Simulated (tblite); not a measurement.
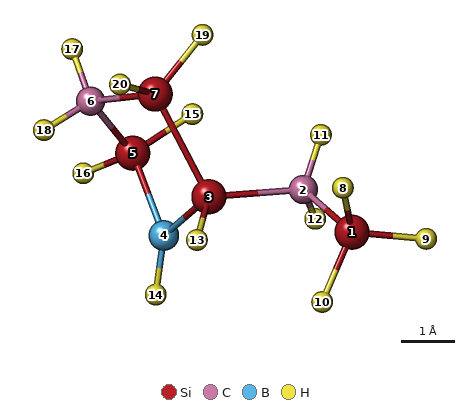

Fig. 1: The starting structure (ball-and-stick view, seen at a tilt; atoms are numbered from 1 in the order of the input). Bond lengths as drawn: B–H 1.18 Å, B–Si 1.95 Å, C–H 1.11 to 1.12 Å, C–Si 1.85 to 1.87 Å, H–Si 1.46 to 1.48 Å and Si–Si 2.22 Å.

**Geometry relaxation of C₂H₁₃BSi₄ (part 1 of 3)**

- system: C₂H₁₃BSi₄
- method: GFN2-xTB geometry optimisation, gas phase (tblite 0.8.0)

It belongs to a series of runs on one base structure; here: Si replaced by C.

**Input**
```
{"job": {"kind": "relax", "xc": "GFN2-xTB", "basis": "xTB"}, "charge": 0, "multiplicity": 1}
Si    -3.325000    -0.007500     0.055500
C     -1.628600    -0.756900     0.092600
Si    -0.443900     0.496300    -0.584200
B      0.597700    -0.391700    -1.969800
Si     2.193900    -1.007000    -1.029500
C      2.674800     0.514400    -0.080500
Si     1.155000     1.075500     0.849400
H     -3.336900     1.069100     1.064200
H     -4.333500    -1.031300     0.360700
H     -3.566700     0.533300    -1.289200
H     -1.365200    -1.100100     1.113900
H     -1.641000    -1.655200    -0.571100
H     -1.157500     1.678800    -1.097600
H      0.338600    -0.496300    -3.111100
H      1.855300    -2.056000    -0.079700
H      3.226700    -1.412700    -1.988700
H      3.538500     0.360300     0.599100
H      2.972800     1.298300    -0.806800
H      1.049900     0.366400     2.131400
H      1.190100     2.532900     1.109500
```

The first line tells a small driver script what to run in tblite; the rest is the geometry in Å.

Machine: 1 CPU thread, shared host.

Launch command:
```bash
OMP_NUM_THREADS=1 python <driver script> task.json out
```

**Log**
```
step      E/eV     max force
  0    -515.79682    1.812
  1    -515.96463    0.722
  2    -516.01598    0.554
  3    -516.06097    0.494
  4    -516.10255    0.452
  5    -516.13442    0.438
  6    -516.15927    0.284
  7    -516.17733    0.341
  8    -516.19288    0.330
  9    -516.21168    0.360
 10    -516.23025    0.329
 11    -516.24123    0.173
 12    -516.24625    0.151
 13    -516.24967    0.141
 14    -516.25348    0.185
 15    -516.25810    0.182
 16    -516.26339    0.186
 17    -516.26918    0.185
 18    -516.27497    0.165
 19    -516.27960    0.174
 20    -516.28328    0.161
 21    -516.28732    0.184
 22    -516.29200    0.205
 23    -516.29636    0.199
 24    -516.29928    0.129
 25    -516.30092    0.078
 26    -516.30225    0.086
 27    -516.30381    0.097
 28    -516.30529    0.111
 29    -516.30632    0.077
 30    -516.30702    0.059
 31    -516.30768    0.065
 32    -516.30849    0.071
 33    -516.30944    0.095
 34    -516.31032    0.081
 35    -516.31097    0.052
 36    -516.31145    0.044
 37    -516.31185    0.062
 38    -516.31222    0.075
 39    -516.31264    0.065
 40    -516.31308    0.044
 41    -516.31346    0.046
 42    -516.31374    0.037
 43    -516.31395    0.033
 44    -516.31419    0.038
 45    -516.31451    0.038
 46    -516.31493    0.052
 47    -516.31542    0.058
 48    -516.31598    0.059
 49    -516.31663    0.071
 50    -516.31739    0.078
 51    -516.31817    0.072
 52    -516.31881    0.055
 53    -516.31929    0.055
 54    -516.31975    0.053
 55    -516.32032    0.057
 56    -516.32103    0.062
 57    -516.32176    0.061
 58    -516.32231    0.050
 59    -516.32267    0.045
 60    -516.32303    0.047
 61    -516.32349    0.054
 62    -516.32396    0.057
 63    -516.32426    0.038
 64    -516.32440    0.024
 65    -516.32448    0.025
 66    -516.32459    0.026
 67    -516.32471    0.025
 68    -516.32482    0.019
 69    -516.32488    0.018
 70    -516.32493    0.016
 71    -516.32501    0.025
 72    -516.32512    0.032
 73    -516.32523    0.026
 74    -516.32533    0.025
 75    -516.32541    0.025
 76    -516.32552    0.035
 77    -516.32568    0.039
 78    -516.32584    0.033
 79    -516.32595    0.027
 80    -516.32605    0.029
 81    -516.32619    0.041
 82    -516.32641    0.052
 83    -516.32674    0.052
 84    -516.32709    0.040
 85    -516.32734    0.033
 86    -516.32750    0.025
 87    -516.32761    0.027
 88    -516.32772    0.024
 89    -516.32787    0.034
 90    -516.32809    0.041
 91    -516.32832    0.036
 92    -516.32847    0.020
 93    -516.32855    0.022
 94    -516.32861    0.020
 95    -516.32868    0.024
 96    -516.32876    0.021
 97    -516.32886    0.022
 98    -516.32896    0.027
 99    -516.32909    0.037
100    -516.32926    0.039
101    -516.32944    0.031
102    -516.32960    0.035
103    -516.32975    0.027
104    -516.32992    0.032
105    -516.33024    0.061
106    -516.33078    0.084
107    -516.33149    0.085
108    -516.33217    0.058
109    -516.33260    0.039
110    -516.33261    0.061
111    -516.33299    0.041
112    -516.33322    0.038
113    -516.33422    0.068
114    -516.33538    0.075
115    -516.33739    0.115
116    -516.33869    0.116
117    -516.34013    0.102
118    -516.34119    0.057
119    -516.34177    0.040
120    -516.34267    0.069
121    -516.34351    0.059
122    -516.34439    0.068
123    -516.34570    0.066
124    -516.34664    0.077
125    -516.34779    0.069
126    -516.34878    0.067
127    -516.34946    0.058
128    -516.34989    0.052
129    -516.35026    0.056
130    -516.35070    0.056
131    -516.35155    0.065
132    -516.35233    0.065
133    -516.35324    0.067
134    -516.35396    0.053
135    -516.35452    0.045
136    -516.35483    0.049
137    -516.35515    0.039
138    -516.35550    0.032
139    -516.35592    0.034
140    -516.35633    0.039
141    -516.35684    0.056
142    -516.35740    0.056
143    -516.35814    0.049
144    -516.35876    0.048
145    -516.35924    0.047
146    -516.35964    0.058
147    -516.36010    0.053
148    -516.36064    0.057
149    -516.36120    0.065
150    -516.36181    0.062
151    -516.36255    0.059
152    -516.36349    0.083
153    -516.36452    0.084
154    -516.36562    0.121
155    -516.36670    0.102
156    -516.36805    0.083
157    -516.36939    0.088
158    -516.37015    0.056
159    -516.37072    0.059
160    -516.37117    0.055
161    -516.37165    0.058
162    -516.37226    0.056
163    -516.37292    0.062
164    -516.37372    0.069
165    -516.37456    0.073
166    -516.37526    0.057
167    -516.37542    0.108
168    -516.37608    0.056
169    -516.37644    0.051
170    -516.37715    0.043
171    -516.37762    0.055
172    -516.37807    0.039
173    -516.37834    0.032
174    -516.37857    0.032
175    -516.37878    0.046
176    -516.37898    0.042
177    -516.37915    0.027
178    -516.37929    0.024
179    -516.37939    0.021
180    -516.37949    0.015
181    -516.37954    0.009
```

**Trajectory as extended XYZ (Å, eV, eV/Å), 24 of the 182 frames kept, from step=0 to step=181**
```
20
Properties=species:S:1:pos:R:3:forces:R:3 step=0 energy=-515.79682
Si   -3.3250   -0.0075    0.0555   -0.8970   0.3140   0.2140
C    -1.6286   -0.7569    0.0926   -0.2410  -1.7030   0.3730
Si   -0.4439    0.4963   -0.5842   -0.0280   0.5830  -1.5460
B     0.5977   -0.3917   -1.9698   -0.2280  -0.1500  -0.2300
Si    2.1939   -1.0070   -1.0295   -0.2190  -0.8120  -1.3880
C     2.6748    0.5144   -0.0805    1.4070   0.8240   0.3850
Si    1.1550    1.0755    0.8494    0.0700   1.0910   1.4450
H    -3.3369    1.0691    1.0642   -0.1260  -0.1310  -0.1650
H    -4.3335   -1.0313    0.3607   -0.0220   0.0910   0.0090
H    -3.5667    0.5333   -1.2892   -0.0820  -0.0580   0.1460
H    -1.3652   -1.1001    1.1139   -0.1190   0.1280  -0.6230
H    -1.6410   -1.6552   -0.5711    0.0980   0.4850   0.5960
H    -1.1575    1.6788   -1.0976   -0.1990   0.2390   0.0360
H     0.3386   -0.4963   -3.1111    0.1010   0.0090   0.1320
H     1.8553   -2.0560   -0.0797    0.1810  -0.3680   0.2400
H     3.2267   -1.4127   -1.9887    0.4170  -0.1980   0.1920
H     3.5385    0.3603    0.5991   -0.3890   0.1290  -0.4650
H     2.9728    1.2983   -0.8068   -0.0400  -0.3390   0.4370
H     1.0499    0.3664    2.1314    0.1520   0.0660   0.0920
H     1.1901    2.5329    1.1095    0.1630  -0.2020   0.1180
20
Properties=species:S:1:pos:R:3:forces:R:3 step=8 energy=-516.19288
Si   -3.3939   -0.0250    0.0814   -0.1000   0.0030   0.0280
C    -1.6579   -0.7666    0.0637   -0.1230  -0.0620   0.0470
Si   -0.4657    0.5576   -0.6656    0.1000  -0.0430  -0.2340
B     0.5775   -0.4277   -2.0180    0.1160   0.1310   0.0090
Si    2.2195   -1.0497   -1.1098   -0.0900   0.0610  -0.2000
C     2.6824    0.5041   -0.0738    0.0400   0.1380   0.0430
Si    1.1495    1.1335    0.9000    0.0940   0.1080   0.1040
H    -3.3955    1.0726    1.0599   -0.0980  -0.1260  -0.0510
H    -4.4134   -1.0361    0.3849    0.0060   0.0690   0.0340
H    -3.6254    0.5241   -1.2599   -0.1420  -0.0520   0.0630
H    -1.3591   -1.0817    1.0625    0.0410   0.1650   0.0430
H    -1.6425   -1.6848   -0.5268   -0.0150   0.1390  -0.1130
H    -1.2416    1.7579   -1.1053    0.0450  -0.1490   0.0570
H     0.3466   -0.5088   -3.1714    0.0480  -0.0360   0.2100
H     1.9498   -2.1017   -0.1079    0.1170  -0.0940  -0.0480
H     3.3657   -1.4903   -1.9385    0.0000   0.0100   0.1550
H     3.5549    0.3459    0.5586   -0.0850  -0.1380   0.0810
H     2.9947    1.2972   -0.7565   -0.0710   0.0130  -0.0920
H     1.0940    0.4030    2.1901    0.0280   0.1790  -0.1580
H     1.2556    2.5871    1.2003    0.0880  -0.3170   0.0240
20
Properties=species:S:1:pos:R:3:forces:R:3 step=16 energy=-516.26339
Si   -3.4477   -0.0346    0.0880   -0.0060  -0.0080   0.0340
C    -1.6869   -0.7251    0.0495   -0.0070  -0.0350  -0.0050
Si   -0.4599    0.5549   -0.6976    0.0720   0.1330   0.0740
B     0.6194   -0.4064   -2.0240   -0.0140  -0.1070   0.0030
Si    2.2446   -1.0531   -1.1335    0.1110   0.0670   0.0110
C     2.6865    0.5014   -0.0901   -0.0230   0.0600   0.1200
Si    1.1560    1.1369    0.8829    0.0980   0.0890   0.1110
H    -3.4763    1.0454    1.0749   -0.0540   0.0140   0.0100
H    -4.4570   -1.0409    0.4254    0.0210  -0.0460   0.0240
H    -3.7422    0.4960   -1.2455   -0.0750  -0.0160   0.0110
H    -1.3505   -1.0099    1.0461   -0.0820   0.0190  -0.0020
H    -1.6537   -1.6367   -0.5482   -0.0650   0.0010   0.0090
H    -1.2594    1.7337   -1.1041   -0.0080   0.0410  -0.0660
H     0.3705   -0.5277   -3.1598    0.0330   0.0200  -0.0660
H     2.0262   -2.1450   -0.1632   -0.0220  -0.0440   0.0170
H     3.4390   -1.4945   -1.8794    0.0140   0.0420  -0.0510
H     3.5285    0.3040    0.5723   -0.0010   0.0260  -0.0480
H     3.0082    1.3026   -0.7638    0.0220  -0.1110   0.0540
H     1.1105    0.4477    2.1921   -0.0180   0.0180  -0.1500
H     1.3392    2.5621    1.2459    0.0060  -0.1630  -0.0900
20
Properties=species:S:1:pos:R:3:forces:R:3 step=24 energy=-516.29928
Si   -3.5091   -0.0333    0.1054   -0.0190  -0.0050   0.0200
C    -1.7238   -0.6620    0.0339   -0.0450  -0.0490   0.0230
Si   -0.4409    0.5782   -0.7083   -0.1220  -0.0390   0.0170
B     0.6486   -0.4314   -2.0045    0.0370   0.0600  -0.0190
Si    2.2930   -1.0583   -1.1296    0.0720   0.0080   0.0130
C     2.7209    0.4827   -0.0621    0.0240  -0.0150  -0.0210
Si    1.1853    1.1415    0.8695    0.0260   0.0320   0.0170
H    -3.5936    1.0347    1.1003   -0.0080   0.0590   0.0000
H    -4.4432   -1.0964    0.4860    0.0150  -0.0650   0.0300
H    -3.9117    0.4505   -1.2146   -0.0030   0.0390  -0.0320
H    -1.4168   -0.9525    1.0396    0.0400   0.0100  -0.0450
H    -1.7065   -1.5790   -0.5593    0.0080   0.0230   0.0350
H    -1.2454    1.7383   -1.1683    0.0580   0.0170  -0.0320
H     0.4302   -0.5273   -3.1500   -0.0120  -0.0080  -0.0400
H     2.0668   -2.1899   -0.2067    0.0550  -0.0280   0.0200
H     3.5070   -1.4233   -1.8943   -0.0710   0.0020   0.0050
H     3.5562    0.2966    0.6120   -0.0260  -0.0280  -0.0450
H     3.0580    1.2642   -0.7491    0.0310  -0.0080   0.0610
H     1.0898    0.4259    2.1528   -0.0180   0.0170  -0.0080
H     1.4301    2.5515    1.2153   -0.0420  -0.0220   0.0010
20
Properties=species:S:1:pos:R:3:forces:R:3 step=31 energy=-516.30768
Si   -3.5373   -0.0336    0.1172    0.0630  -0.0150   0.0040
C    -1.7464   -0.6526    0.0347    0.0470   0.0050  -0.0080
Si   -0.4514    0.5749   -0.7125   -0.0260  -0.0050  -0.0180
B     0.6603   -0.4214   -2.0044   -0.0180  -0.0410   0.0100
Si    2.3021   -1.0568   -1.1267    0.0450  -0.0050  -0.0260
C     2.7330    0.4768   -0.0527    0.0190  -0.0160  -0.0370
Si    1.1876    1.1410    0.8594   -0.0010   0.0120   0.0150
H    -3.6272    1.0515    1.0961   -0.0140   0.0000  -0.0020
H    -4.4271   -1.1318    0.5127   -0.0010   0.0170   0.0130
H    -3.9499    0.4505   -1.2021   -0.0100  -0.0060   0.0020
H    -1.4218   -0.9394    1.0362   -0.0130   0.0160  -0.0260
H    -1.7263   -1.5725   -0.5545   -0.0180   0.0370   0.0250
H    -1.2179    1.7504   -1.2013    0.0160  -0.0220   0.0050
H     0.4461   -0.5245   -3.1514    0.0050   0.0220  -0.0130
H     2.1051   -2.2038   -0.2132    0.0260   0.0150  -0.0040
H     3.5064   -1.4095   -1.9090   -0.0290  -0.0030  -0.0080
H     3.5657    0.2757    0.6197   -0.0580  -0.0160   0.0150
H     3.0855    1.2598   -0.7287    0.0150   0.0030   0.0170
H     1.0768    0.4274    2.1402   -0.0140  -0.0020   0.0320
H     1.4316    2.5487    1.2080   -0.0350   0.0050   0.0000
20
Properties=species:S:1:pos:R:3:forces:R:3 step=39 energy=-516.31264
Si   -3.5427   -0.0297    0.1272    0.0150   0.0020   0.0050
C    -1.7513   -0.6383    0.0354    0.0360   0.0000  -0.0070
Si   -0.4490    0.5682   -0.7238   -0.0020   0.0210  -0.0040
B     0.6634   -0.4377   -2.0067   -0.0070   0.0320  -0.0050
Si    2.3146   -1.0587   -1.1390    0.0160  -0.0060  -0.0110
C     2.7338    0.4697   -0.0512    0.0170  -0.0150   0.0110
Si    1.1854    1.1373    0.8552   -0.0620   0.0110  -0.0160
H    -3.6571    1.0608    1.0941    0.0150   0.0290   0.0290
H    -4.4089   -1.1378    0.5412   -0.0290  -0.0100   0.0190
H    -3.9811    0.4383   -1.1877   -0.0020  -0.0020  -0.0350
H    -1.4221   -0.9202    1.0360   -0.0090  -0.0040  -0.0080
H    -1.7433   -1.5602   -0.5496    0.0050   0.0020   0.0220
H    -1.1962    1.7506   -1.2270    0.0010  -0.0350   0.0070
H     0.4625   -0.5083   -3.1587    0.0050  -0.0060  -0.0130
H     2.1535   -2.2051   -0.2196    0.0040  -0.0080  -0.0010
H     3.5067   -1.4044   -1.9411    0.0000   0.0180  -0.0040
H     3.5416    0.2459    0.6423    0.0100  -0.0140   0.0180
H     3.1174    1.2577   -0.7035   -0.0100  -0.0090   0.0060
H     1.0603    0.4333    2.1422    0.0040   0.0030  -0.0040
H     1.4075    2.5496    1.2021   -0.0070  -0.0070  -0.0090
```

Cost: the GFN2-xTB geometry optimisation behind this (20 atoms in its input) took 7 s (wall time) on one thread of Intel Xeon at 2.5 GHz, with a peak memory of 0.18 GiB. The machine was shared, so the time is rough.
